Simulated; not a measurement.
## (CH2)2 chain with thiolate ends, between Au (111) faces with adatoms

Aim: how well does this molecule conduct, and through which levels?

Program: an electronic-structure code. Level of theory: DFT PBE, plane waves, PAW; relaxation of a junction, electrodes held but for their tips, in the first sound run; inputs show where later runs differ. Results are calculated unless marked as measured.

## (1) The structure

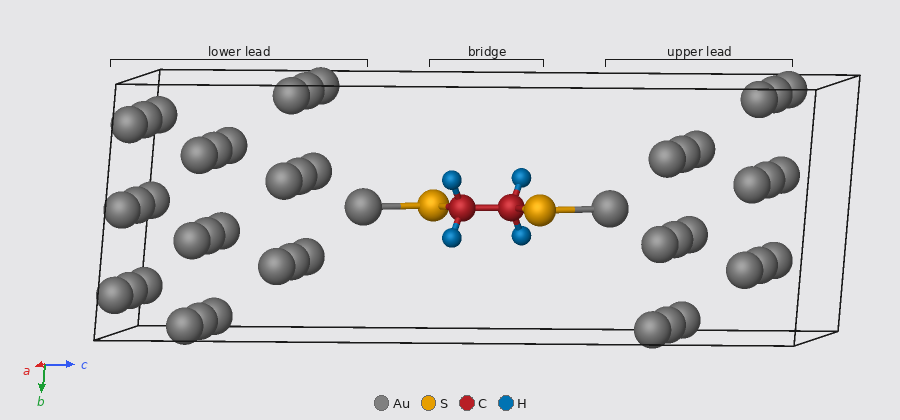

Start, viewed from the side, with the c axis across the page; gold grey, sulfur orange, carbon red, hydrogen blue.

The cell holds 55 atoms: 47 Au, 2 S, 2 C and 4 H. Its edges and angles: a = 8.825 Å, b = 8.825 Å, c = 21.729 Å, α = 90.0°, β = 90.0°, γ = 60.0°. Electrodes: Au (111) 3x3 face with an adatom; the apex atoms were set 7.655 Å apart; the free molecule is SCCS. Regions: lower lead, 28 atoms (28 Au); bridge, 8 atoms (2 S, 2 C and 4 H); upper lead, 19 atoms (19 Au). The structure is stacked along c, and the current runs across the ab planes.

## (2) Relaxation of the scattering region

The bridge and the electrodes' tips relax, while 45 atoms stay at the lead's spacing, so that the ends still repeat as a lead. A lower cutoff serves here, since only the geometry is wanted.

Input file input.yaml:

```yaml
crystal:
  lattice:
    - [8.8246926292, 0.0, 0.0]
    - [4.4123463146, 7.6424079975, 0.0]
    - [0.0, 0.0, 21.7294927377]
  atoms:
    - { symbol: Au, position: [0.833333333, 0.833333333, 0.0] }
    - { symbol: Au, position: [0.833333333, 0.166666667, 0.0] }
    - { symbol: Au, position: [0.833333333, 0.5, 0.0] }
    - { symbol: Au, position: [0.166666667, 0.833333333, 0.0] }
    - { symbol: Au, position: [0.166666667, 0.166666667, 0.0] }
    - { symbol: Au, position: [0.166666667, 0.5, 0.0] }
    - { symbol: Au, position: [0.5, 0.833333333, 0.0] }
    - { symbol: Au, position: [0.5, 0.166666667, 0.0] }
    - { symbol: Au, position: [0.5, 0.5, 0.0] }
    - { symbol: Au, position: [0.944444444, 0.944444444, 0.11053075] }
    - { symbol: Au, position: [0.944444444, 0.277777778, 0.11053075] }
    - { symbol: Au, position: [0.944444444, 0.611111111, 0.11053075] }
    - { symbol: Au, position: [0.277777778, 0.944444444, 0.11053075] }
    - { symbol: Au, position: [0.277777778, 0.277777778, 0.11053075] }
    - { symbol: Au, position: [0.277777778, 0.611111111, 0.11053075] }
    - { symbol: Au, position: [0.611111111, 0.944444444, 0.11053075] }
    - { symbol: Au, position: [0.611111111, 0.277777778, 0.11053075] }
    - { symbol: Au, position: [0.611111111, 0.611111111, 0.11053075] }
    - { symbol: Au, position: [0.055555556, 0.055555556, 0.221061499] }
    - { symbol: Au, position: [0.055555556, 0.388888889, 0.221061499] }
    - { symbol: Au, position: [0.055555556, 0.722222222, 0.221061499] }
    - { symbol: Au, position: [0.388888889, 0.055555556, 0.221061499] }
    - { symbol: Au, position: [0.388888889, 0.388888889, 0.221061499] }
    - { symbol: Au, position: [0.388888889, 0.722222222, 0.221061499] }
    - { symbol: Au, position: [0.722222222, 0.055555556, 0.221061499] }
    - { symbol: Au, position: [0.722222222, 0.388888889, 0.221061499] }
    - { symbol: Au, position: [0.722222222, 0.722222222, 0.221061499] }
    - { symbol: Au, position: [0.5, 0.5, 0.323855096] }
    - { symbol: S, position: [0.362918914, 0.499999248, 0.415264053] }
    - { symbol: C, position: [0.525918647, 0.499999412, 0.466564428] }
    - { symbol: C, position: [0.474081667, 0.499999501, 0.533435522] }
    - { symbol: S, position: [0.637081466, 0.499999554, 0.584735893] }
    - { symbol: H, position: [0.535937957, 0.616124611, 0.456196712] }
    - { symbol: H, position: [0.652063275, 0.383874269, 0.456196787] }
    - { symbol: H, position: [0.347937051, 0.616124579, 0.543803209] }
    - { symbol: H, position: [0.464062289, 0.383874374, 0.543803237] }
    - { symbol: Au, position: [0.5, 0.5, 0.676144904] }
    - { symbol: Au, position: [0.277777778, 0.277777778, 0.778938501] }
    - { symbol: Au, position: [0.277777778, 0.611111111, 0.778938501] }
    - { symbol: Au, position: [0.277777778, 0.944444444, 0.778938501] }
    - { symbol: Au, position: [0.611111111, 0.277777778, 0.778938501] }
    - { symbol: Au, position: [0.611111111, 0.611111111, 0.778938501] }
    - { symbol: Au, position: [0.611111111, 0.944444444, 0.778938501] }
    - { symbol: Au, position: [0.944444444, 0.277777778, 0.778938501] }
    - { symbol: Au, position: [0.944444444, 0.611111111, 0.778938501] }
    - { symbol: Au, position: [0.944444444, 0.944444444, 0.778938501] }
    - { symbol: Au, position: [0.388888889, 0.388888889, 0.88946925] }
    - { symbol: Au, position: [0.388888889, 0.722222222, 0.88946925] }
    - { symbol: Au, position: [0.388888889, 0.055555556, 0.88946925] }
    - { symbol: Au, position: [0.722222222, 0.388888889, 0.88946925] }
    - { symbol: Au, position: [0.722222222, 0.722222222, 0.88946925] }
    - { symbol: Au, position: [0.722222222, 0.055555556, 0.88946925] }
    - { symbol: Au, position: [0.055555556, 0.388888889, 0.88946925] }
    - { symbol: Au, position: [0.055555556, 0.722222222, 0.88946925] }
    - { symbol: Au, position: [0.055555556, 0.055555556, 0.88946925] }
kpoints:
  mp_grid: { grid: [2, 2, 1] }
scf:
  occupations: { method: fermi_dirac, width: 0.1 }
hamiltonian:
  xc: pbe
relax:
  constraints:
    - { sites: [0, 1, 2, 3, 4, 5, 6, 7, 8, 9, 10, 11, 12, 13, 14, 15, 16, 17, 18, 19, 20, 21, 22, 23, 24, 25, 26, 37, 38, 39, 40, 41, 42, 43, 44, 45, 46, 47, 48, 49, 50, 51, 52, 53, 54] }
  f_tol: 0.06
  max_steps: 35
basis:
  ecutwfc: "350 eV"
```

Run with:

```bash
$ dft run input.yaml --threads 16 --pin off --max-ram 32768MiB --backend cpu --events-out ev --progress --plain --runs-dir out
```

Numbers of over 12 decimals in the logs are rounded to 6 here.

The log of the run:

```text
Warning: the atoms were moved onto the symmetric positions of the space group found under crystal.symmetry.tolerance 1.0e-5 (fractional; no operation is sought that the atoms, as they stand in a round, miss by more than twice it, and no atom is moved by as much as it), and the run uses the moved positions. Before a round's move an operation carried an atom to 8.15e-6 Å from where it should land, the largest such dist [...]
Warning: basis.ecutwfc = 350 eV is below the records' recommended 420 eV, and the density's cutoff is lower with it unless basis.ecutrho_ratio is high enough to keep the records' density cutoff: compare with a run at a higher cutoff
Engine: dft, aarch64-unknown-linux-gnu
Pseudopotentials: kind: paw
Pseudopotential: Au, paw, valence charge 19, recommended cutoff 420 eV (normal), Au.paw
Pseudopotential: S, paw, valence charge 6, recommended cutoff 420 eV (normal), S.paw
Pseudopotential: C, paw, valence charge 4, recommended cutoff 420 eV (normal), C.paw
Pseudopotential: H, paw, valence charge 1, recommended cutoff 420 eV (normal), H.paw
Functional definition: PBE
  parameter kappa = 0.804
  parameter beta = 0.066725
  exchange = pbe_x(kappa = kappa, mu = beta*pi^2/3)
  correlation = pbe_c(beta = beta)
Crystal: 55 atoms, lattice volume = 1465.478 Å³
Basis set: ecut = 350 eV, 21901 PW (Γ), exchange–correlation on 108×108×270 points (8 copies of the dense FFT grid, shifted against one another)
Bands: 551, of which v1, the nominal top of the filled ones, is band 459 counted from 1 (458 counted from 0)
Symmetry: 2 space group operations
Space group: P-1 (ITA 2), of the structure as read, at distance tolerance 1.1e-4 Å
k-points: 4
Non-local potential: Au, projectors of the file, l = 0: 3, l = 1: 2, l = 2: 2, l = 3: 1
Non-local potential: S, projectors of the file, l = 0: 2, l = 1: 2, l = 2: 2
Non-local potential: C, projectors of the file, l = 0: 2, l = 1: 2, l = 2: 1
Non-local potential: H, projectors of the file, l = 0: 2, l = 1: 1
PAW form: soft (Blöchl's): semilocal exchange-correlation on the pseudo side does not see the compensation charge
PAW one-centre angular grid: Au, 590 points (default); XC on 64 Gauss nodes
PAW one-centre angular grid: S, 110 points (default); XC on 64 Gauss nodes
PAW one-centre angular grid: C, 110 points (default); XC on 64 Gauss nodes
PAW one-centre angular grid: H, 110 points (default); XC on 64 Gauss nodes
Initial density: superposition of atomic densities (neutral atoms: chi_scale 0, normalization atom), corrected by the library's trained network
Initial wavefunctions: pseudopotential atomic-orbital guess
Functional: x = pbe(κ = 0.804, μ = 0.219515), c = pbe(β = 0.066725)
SCF iter   1: F=—  HF=-620380.414716 eV  |F-HF|=—  |Δ(HF+E_count)|=         —  Δρ=4.92e-3  dr2=6.27e0  ethr=1.77e-3  ⟨swp⟩=6.0  Hψ=8347  notcnv=0  defer=120
preconditioner: auto → LDOS  [metal: Δε(μ)=0.027 eV  Ē_g=8.913 eV  σ=0.100 eV  W_gap=0.07  n_scr=412 (ndim 8)  ℏωp=22.6 eV  f_vac=0.339  D(μ)=34.78/eV (n_scr^D=212)  β→1.0]
SCF iter   2: F=—  HF=-620380.110179 eV  |F-HF|=—  |Δ(HF+E_count)|=   3.05e-1  Δρ=4.41e-3  dr2=1.03e0  ethr=6.83e-4  ⟨swp⟩=1.8  Hψ=2546  notcnv=0  defer=254
SCF iter   3: F=—  HF=-620380.056610 eV  |F-HF|=—  |Δ(HF+E_count)|=   5.36e-2  Δρ=1.07e-3  dr2=2.31e-1  ethr=1.12e-4  ⟨swp⟩=1.0  Hψ=2536  notcnv=0  defer=243
SCF iter   4: F=—  HF=-620380.048353 eV  |F-HF|=—  |Δ(HF+E_count)|=   8.26e-3  Δρ=5.93e-4  dr2=1.77e-2  ethr=2.52e-5  ⟨swp⟩=2.0  Hψ=1968  notcnv=0  defer=243
SCF iter   5: F=—  HF=-620380.049405 eV  |F-HF|=—  |Δ(HF+E_count)|=   1.05e-3  Δρ=3.81e-4  dr2=1.07e-2  ethr=1.93e-6  ⟨swp⟩=2.0  Hψ=3038  notcnv=0  defer=243
SCF iter   6: F=—  HF=-620380.048631 eV  |F-HF|=—  |Δ(HF+E_count)|=   7.74e-4  Δρ=9.01e-5  dr2=4.57e-4  ethr=1.16e-6  ⟨swp⟩=2.0  Hψ=2611  notcnv=0  defer=244
SCF iter   7: F=—  HF=-620380.048572 eV  |F-HF|=—  |Δ(HF+E_count)|=   5.88e-5  Δρ=4.37e-5  dr2=2.41e-4  ethr=4.98e-8  ⟨swp⟩=2.0  Hψ=3092  notcnv=0  defer=244
SCF iter   8: F=-620380.048556 eV  HF=-620380.048558 eV  |F-HF|=2.41e-6  |Δ(HF+E_count)|=   1.39e-5  Δρ=8.93e-6  dr2=2.94e-6  ethr=9.81e-9  ⟨swp⟩=3.0  Hψ=6585  notcnv=0
SCF 1 converged in 8 iterations: F = -620380.048556 eV  dr2 = 2.94e-6
  greatest PAW one-centre occupation: 1.001 electrons in one spin orbital (limit 2), on the Au atom at site 38 (counted from 0), in its partial waves of l = 0
relax step   1: F+E_penalty+E_count = -620380.04855562 eV  Δ(F+E_penalty+E_count) = +0.000e0 eV  max|allowed force component| = 5.298e-1 eV/Å  Δτ_max = 0.0000 Å  (8 SCF iters, dr2 threshold 9.00e-5 eV, accepted)
Initial density: handed on by an earlier stage of this run
Initial wavefunctions: those handed on with the density
iter 1 solved again at ethr=6.55e-5 eV; its pass at ethr=3.10e-3 eV (dr2=6.01e-1 eV) is discarded
SCF iter   1: F=—  HF=-620380.236448 eV  |F-HF|=—  |Δ(HF+E_count)|=         —  Δρ=8.08e-3  dr2=6.03e-1  ethr=6.55e-5  ⟨swp⟩=2.0  Hψ=8227  notcnv=0  defer=239
preconditioner: auto → LDOS  [metal: Δε(μ)=0.121 eV  Ē_g=9.026 eV  σ=0.100 eV  W_gap=0.28  n_scr=412 (ndim 8)  ℏωp=22.6 eV  f_vac=0.342  D(μ)=31.05/eV (n_scr^D=186)  β→1.0]
SCF iter   2: F=—  HF=-620380.174827 eV  |F-HF|=—  |Δ(HF+E_count)|=   6.16e-2  Δρ=2.96e-3  dr2=1.94e-1  ethr=6.55e-5  ⟨swp⟩=3.0  Hψ=4096  notcnv=0  defer=239
SCF iter   3: F=—  HF=-620380.122714 eV  |F-HF|=—  |Δ(HF+E_count)|=   5.21e-2  Δρ=1.07e-3  dr2=2.52e-2  ethr=2.12e-5  ⟨swp⟩=3.0  Hψ=3756  notcnv=0  defer=239
SCF iter   4: F=—  HF=-620380.116388 eV  |F-HF|=—  |Δ(HF+E_count)|=   6.33e-3  Δρ=2.25e-4  dr2=1.27e-3  ethr=2.75e-6  ⟨swp⟩=2.2  Hψ=3389  notcnv=0  defer=242
SCF iter   5: F=—  HF=-620380.119067 eV  |F-HF|=—  |Δ(HF+E_count)|=   2.68e-3  Δρ=7.18e-5  dr2=2.09e-4  ethr=1.38e-7  ⟨swp⟩=3.0  Hψ=3275  notcnv=0  defer=242
SCF iter   6: F=-620380.119019 eV  HF=-620380.119029 eV  |F-HF|=1.03e-5  |Δ(HF+E_count)|=   3.81e-5  Δρ=2.44e-5  dr2=1.44e-5  ethr=1.91e-9  ⟨swp⟩=3.5  Hψ=8336  notcnv=0
SCF 2 converged in 6 iterations: F = -620380.119019 eV  dr2 = 1.44e-5
relax step   2: F+E_penalty+E_count = -620380.11901901 eV  Δ(F+E_penalty+E_count) = -7.046e-2 eV  max|allowed force component| = 1.190e0 eV/Å  Δτ_max = 0.1918 Å  (6 SCF iters, dr2 threshold 1.75e-5 eV, accepted)
SCF iter   1: F=—  HF=-620380.232532 eV  |F-HF|=—  |Δ(HF+E_count)|=         —  Δρ=2.28e-3  dr2=3.54e-2  ethr=5.38e-5  ⟨swp⟩=4.0  Hψ=5144  notcnv=0  defer=262
preconditioner: auto → LDOS  [metal: Δε(μ)=0.127 eV  Ē_g=9.022 eV  σ=0.100 eV  W_gap=0.29  n_scr=412 (ndim 8)  ℏωp=22.6 eV  f_vac=0.342  D(μ)=31.25/eV (n_scr^D=186)  β→1.0]
[...]
SCF converged after 7 iterations
Free energy (F): -620380.252758 eV
Harris-Foulkes:  -620380.252758 eV  (|F-HF|=3.84e-9)
Internal energy: -620379.249539 eV  (E = F + TS)
E sigma→0 (E₀):  -620379.751149 eV
Entropy (-TS):   -1.003219 eV (-18.240 meV/atom)
Fermi energy:    9.327134 eV
--- Per-component energies (eV) ---
  E_band       = -19441.916658
  E_kinetic    = 28839.827451
  E_local      = -721392.905645  (includes V_loc(G=0)·N_el)
  E_nonlocal   = 3604.084473
  E_hartree    = 349881.518636
  E_xc         = -11011.779143
  E_vxc        = -13232.108370  (∫ρ·V_xc dr)
  E_paw        = -457617.119381  (= ΣΔE_a)
  E_vpaw       = -17023.991452  (= ΣTr[D̂ρ^β])
  E_aug_tail   = 0.156690  (compensation charges beyond the density's cutoff)
  E_ewald      = 187316.967379
  E_smearing   = -1.003219  (= −TS)
  E_closure    = 0.000000  (closes the sum)
  Σ components = -620380.252758   (vs F -620380.252758, Δ=0.00e0)
--- Forces (eV/Å), atoms counted from 1 ---
  atom   1  Au    -0.01131028    -0.00540700    -0.00819534
  atom   2  Au     0.00394999    -0.00485806     0.00060652
  atom   3  Au     0.01095338     0.00599233     0.00387900
  atom   4  Au    -0.00394999     0.00485806    -0.00060652
  atom   5  Au     0.01131028     0.00540700     0.00819534
  atom   6  Au    -0.01095338    -0.00599233    -0.00387900
  atom   7  Au     0.01307144     0.00885489     0.00347649
  atom   8  Au    -0.01307144    -0.00885489    -0.00347649
  atom   9  Au     0.00000000     0.00000000     0.00000000
  atom  10  Au     0.00518264     0.00434629    -0.23329239
  atom  11  Au    -0.05977134     0.01212846    -0.17618577
  atom  12  Au    -0.00659179     0.02203982    -0.22253679
  atom  13  Au    -0.01904143    -0.05775571    -0.17534846
  atom  14  Au     0.05682854     0.03183320    -0.16782404
  atom  15  Au     0.01093224    -0.00265510    -0.30133417
  atom  16  Au     0.01558683    -0.01513935    -0.22041811
  atom  17  Au     0.00286802     0.01053281    -0.30585226
  atom  18  Au    -0.00657868    -0.00464287    -0.32448783
  atom  19  Au    -0.00112794    -0.00069098     0.06153729
  atom  20  Au     0.01424765    -0.00658216     0.09462752
  atom  21  Au    -0.11393196     0.06635662     0.10020192
  atom  22  Au     0.00117102     0.01645973     0.09385971
  atom  23  Au    -0.41773496    -0.24739616    -0.11174398
  atom  24  Au     0.08867170     0.33895828     0.13137865
  atom  25  Au     0.00020469    -0.13178556     0.09937966
  atom  26  Au     0.31748723    -0.09454121     0.14410808
  atom  27  Au     0.06081237     0.03560302     0.16263579
  atom  28  Au    -0.00262391    -0.00047287     0.01141431
  atom  29  S      0.01584035     0.00582977     0.00323448
  atom  30  C      0.00475262     0.00091160    -0.01092162
  atom  31  C     -0.00475262    -0.00091160     0.01092162
  atom  32  S     -0.01584035    -0.00582977    -0.00323448
  atom  33  H     -0.01065548    -0.01628052     0.00308226
  atom  34  H     -0.01928277     0.01474158     0.00442619
  atom  35  H      0.01928277    -0.01474158    -0.00442619
  atom  36  H      0.01065548     0.01628052    -0.00308226
  atom  37  Au     0.00262391     0.00047287    -0.01141431
  atom  38  Au    -0.06081237    -0.03560302    -0.16263579
  atom  39  Au    -0.31748723     0.09454121    -0.14410808
  atom  40  Au    -0.00020469     0.13178556    -0.09937966
[...]
atom  44  Au     0.11393196    -0.06635662    -0.10020192
  atom  45  Au    -0.01424765     0.00658216    -0.09462752
  atom  46  Au     0.00112794     0.00069098    -0.06153729
  atom  47  Au     0.00657868     0.00464287     0.32448783
  atom  48  Au    -0.00286802    -0.01053281     0.30585226
  atom  49  Au    -0.01558683     0.01513935     0.22041811
  atom  50  Au    -0.01093224     0.00265510     0.30133417
  atom  51  Au    -0.05682854    -0.03183320     0.16782404
  atom  52  Au     0.01904143     0.05775571     0.17534846
  atom  53  Au     0.00659179    -0.02203982     0.22253679
  atom  54  Au     0.05977134    -0.01212846     0.17618577
  atom  55  Au    -0.00518264    -0.00434629     0.23329239
  max |Σ_I F_I| component: 1.67e-16 eV/Å
--- Relaxed structure (13 steps of the walk, 11 accepted, 0 SCFs on fresh bases) ---
  F+E_penalty+E_count = -620380.25275802 eV   max|allowed force component| = 1.928e-2 eV/Å
  atoms:
    - { symbol: Au, position: [0.833333, 0.833333, 2.7124767266905668e-17] }
    - { symbol: Au, position: [0.833333333, 0.166667, 2.7124767266905668e-17] }
    - { symbol: Au, position: [0.833333, 0.5, 2.7124767266905668e-17] }
    - { symbol: Au, position: [0.166666667, 0.833333, 2.7124767266905668e-17] }
    - { symbol: Au, position: [0.166667, 0.166667, 2.7124767266905668e-17] }
    - { symbol: Au, position: [0.166667, 0.5, 2.7124767266905668e-17] }
    - { symbol: Au, position: [0.5, 0.833333, 2.7124767266905668e-17] }
    - { symbol: Au, position: [0.5, 0.166667, 2.7124767266905668e-17] }
    - { symbol: Au, position: [0.500000, 0.5, 2.7124767266905668e-17] }
    - { symbol: Au, position: [0.944444, 0.944444, 0.110531] }
    - { symbol: Au, position: [0.944444444, 0.277778, 0.110531] }
    - { symbol: Au, position: [0.944444, 0.611111, 0.110531] }
    - { symbol: Au, position: [0.277778, 0.944444, 0.110531] }
    - { symbol: Au, position: [0.277778, 0.277778, 0.110531] }
    - { symbol: Au, position: [0.277777778, 0.611111, 0.110531] }
    - { symbol: Au, position: [0.611111, 0.944444, 0.110531] }
    - { symbol: Au, position: [0.611111, 0.277778, 0.110531] }
    - { symbol: Au, position: [0.611111111, 0.611111, 0.110531] }
    - { symbol: Au, position: [0.055556, 0.055556, 0.221061] }
    - { symbol: Au, position: [0.055556, 0.388889, 0.221061] }
    - { symbol: Au, position: [0.055556, 0.722222, 0.221061] }
    - { symbol: Au, position: [0.388889, 0.055556, 0.221061] }
    - { symbol: Au, position: [0.388888889, 0.388889, 0.221061] }
    - { symbol: Au, position: [0.388889, 0.722222, 0.221061] }
    - { symbol: Au, position: [0.722222, 0.055556, 0.221061] }
    - { symbol: Au, position: [0.722222, 0.388889, 0.221061] }
    - { symbol: Au, position: [0.722222, 0.722222, 0.221061] }
    - { symbol: Au, position: [0.500221, 0.500913, 0.319621] }
    - { symbol: S, position: [0.426844, 0.437692, 0.412025] }
    - { symbol: C, position: [0.533051, 0.507690, 0.468376] }
    - { symbol: C, position: [0.466949, 0.492310, 0.531624] }
    - { symbol: S, position: [0.573156, 0.562308, 0.587975] }
    - { symbol: H, position: [0.499575, 0.643431, 0.459385] }
    - { symbol: H, position: [0.675791, 0.423149, 0.465363] }
    - { symbol: H, position: [0.324209, 0.576851, 0.534637] }
    - { symbol: H, position: [0.500425, 0.356569, 0.540615] }
    - { symbol: Au, position: [0.499779, 0.499087, 0.680379] }
    - { symbol: Au, position: [0.277778, 0.277778, 0.778939] }
    - { symbol: Au, position: [0.277777778, 0.611111, 0.778939] }
    - { symbol: Au, position: [0.277778, 0.944444, 0.778939] }
    - { symbol: Au, position: [0.611111, 0.277778, 0.778939] }
    - { symbol: Au, position: [0.611111111, 0.611111, 0.778939] }
    - { symbol: Au, position: [0.611111, 0.944444, 0.778939] }
    - { symbol: Au, position: [0.944444444, 0.277778, 0.778939] }
    - { symbol: Au, position: [0.944444, 0.611111, 0.778939] }
    - { symbol: Au, position: [0.944444, 0.944444, 0.778939] }
    - { symbol: Au, position: [0.388888889, 0.388889, 0.889469] }
    - { symbol: Au, position: [0.388889, 0.722222, 0.889469] }
    - { symbol: Au, position: [0.388889, 0.055556, 0.889469] }
    - { symbol: Au, position: [0.722222, 0.388889, 0.889469] }
    - { symbol: Au, position: [0.722222, 0.722222, 0.889469] }
    - { symbol: Au, position: [0.722222, 0.055556, 0.889469] }
    - { symbol: Au, position: [0.055556, 0.388889, 0.889469] }
    - { symbol: Au, position: [0.055556, 0.722222, 0.889469] }
    - { symbol: Au, position: [0.055556, 0.055556, 0.889469] }
```

Run time: 4.9 min. Hardware: 16 threads of Arm Neoverse N1, shared host; peak memory 9.1 GiB.

This run has no spin polarisation although its electron count is odd.

(Continued in part 2 of 3.)

[Logs are printed without paths, hosts, clocks, repeated set-up lines and the standing remarks that a program may print on its own settings, such as how far it seeks lower states.]

[Hosts, paths, dates, database ids (printed as entryN), source tags and the programs' standing remarks are cut or masked in the printed files.]
